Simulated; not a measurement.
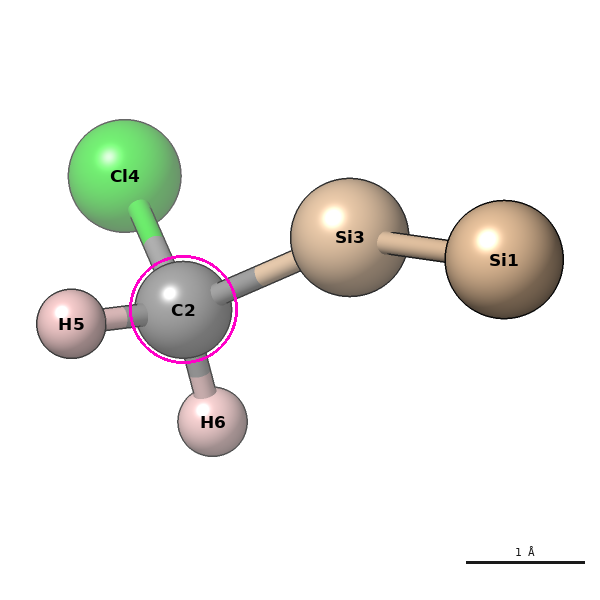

Orthographic view. Atoms fade into the background with distance from the viewer. The species has charge −1 and is a spin singlet. The computed structure is the end point of a PBE-D4/def2-SVPD optimisation. No frequency run is at hand to confirm it as a minimum.

**Which atoms are bonded to the circled atom?**

The circled atom is C2; it is bonded to Si3, Cl4, H5, H6.

**Which two atoms are farthest apart in space?**

Si1 and Cl4, 5.37 Å.

**Which atom is farthest from the viewer?**

Cl4, 1.9 Å behind the mean position.

**Which atom is nearest the viewer?**

Si1, 2.4 Å in front of the mean position.

Run time: the calculation behind this (6 atoms in its input) needed 22 s on 2 threads of Arm Neoverse V2. The host was shared, so the time is rough. The program was a development build.
